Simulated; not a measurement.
**AlBrFH₃O₂: density, localisation and related maps**

```json
{"atom": "Al", "x (Å)": "-0.2451", "y (Å)": "-0.1935", "z (Å)": "-0.2211"}
{"atom": "F", "x (Å)": "1.3934", "y (Å)": "-0.6767", "z (Å)": "0.2478"}
{"atom": "O", "x (Å)": "-0.4228", "y (Å)": "0.2924", "z (Å)": "-1.8188"}
{"atom": "O", "x (Å)": "-1.4908", "y (Å)": "-1.0370", "z (Å)": "0.5255"}
{"atom": "H", "x (Å)": "1.4302", "y (Å)": "0.4414", "z (Å)": "0.9011"}
{"atom": "Br", "x (Å)": "0.5795", "y (Å)": "1.7492", "z (Å)": "1.2577"}
{"atom": "H", "x (Å)": "0.2359", "y (Å)": "0.7639", "z (Å)": "-2.3223"}
{"atom": "H", "x (Å)": "-1.4803", "y (Å)": "-1.3396", "z (Å)": "1.4300"}
```

A transition-state structure; geometry: PBE0-D4/def2-TZVP.

These are results of RKS PBE0-D4/def2-TZVPP, not measurements.

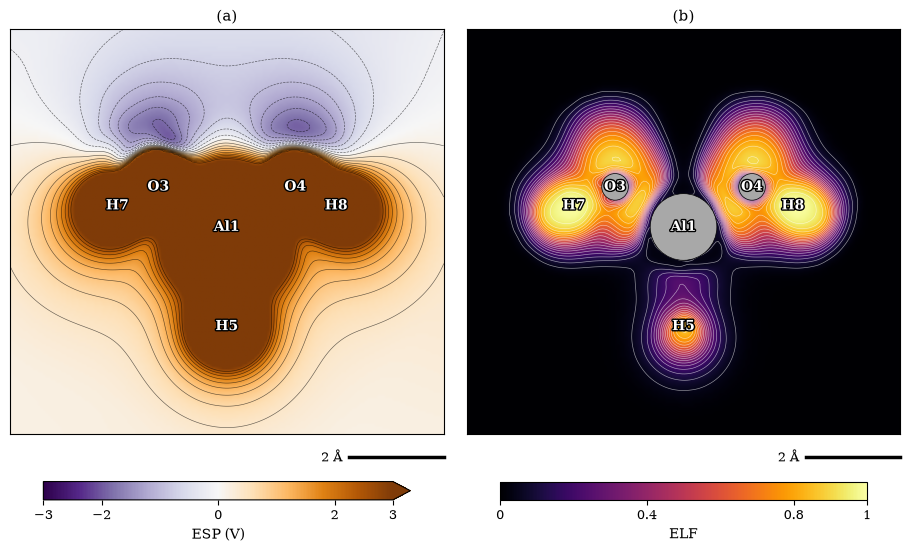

Figure 1. (a) electrostatic potential; (b) ELF on the plane of atoms Al1, O4 and H8. Grey discs cover the atomic cores in the ELF map.

### Interpret the plot.

- The plane passes through Al, O and H nuclei.
- Al–O (1.68 Å): the ELF peaks at about 0.90 in the valence shell of O, 0.6 Å from its nucleus, and is about 0.35 at the midpoint.
- O–H (0.95 Å): the ELF climbs to about 1 towards the hydrogen, as it does in any bond to H (a covalent bond by its length).
- The ELF also peaks beside O3 and O4, away from the bonds: lone-pair regions.
- In this plane, outside the dense part of the molecule, the potential is most negative (−2.0 V) near O3 and O4.

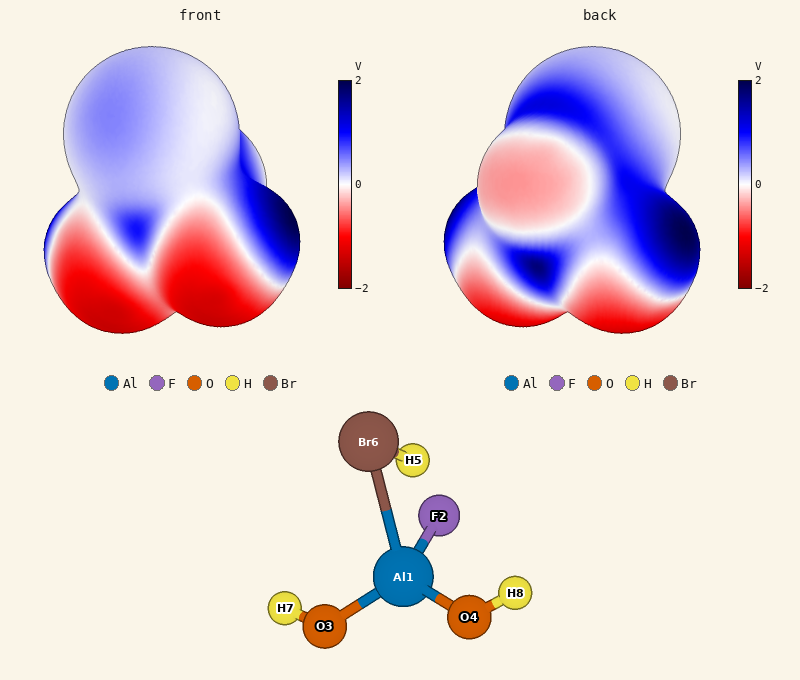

Figure 2. The electrostatic potential painted on the density surface at 0.001 e/bohr³, seen from the front and from behind; the colour scale runs from red (negative) to blue (positive). The bare structure is drawn below in the same view.

### Which sites attract a positive test charge, and which a negative one?

A positive charge is drawn to the negative regions and a negative charge to the positive ones. The most negative region (about −1.4 V) lies over O3 and O4, the most positive (about +1.9 V) over H7 and H8.

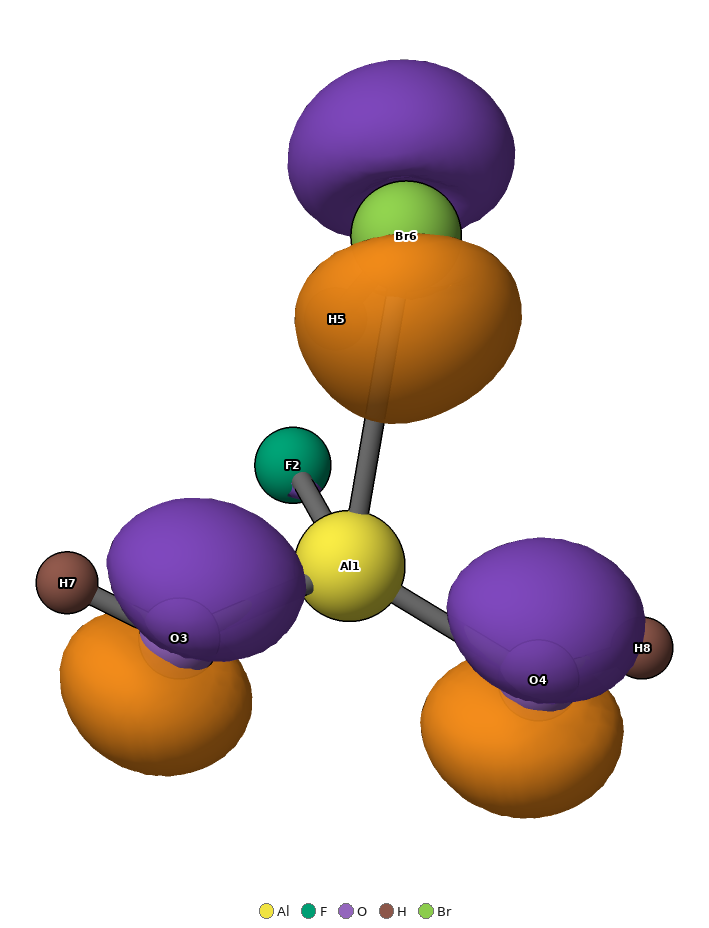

Figure 3. The HOMO−1 at ±0.15 Å⁻³ᐟ² (orange and purple are the two phases), seen at a tilt.

### Where does this orbital lie, and at what energy?

It lies mainly on Br6 (about 30 %), O3 (about 30 %) and O4 (about 30 %); largely a combination of lone pairs on Br6, O3 and O4. Its energy is −9.20 eV.

The PBE0-D4/def2-TZVPP run behind this (8 atoms in its input) took 1.6 s on 8 threads of AMD EPYC 7R43. Launch command: `dft run in.yaml --threads 8 --pin off --events-out ev --progress --plain --max-ram 19148MiB`. The host was shared, so the time is rough. The program was a development build.
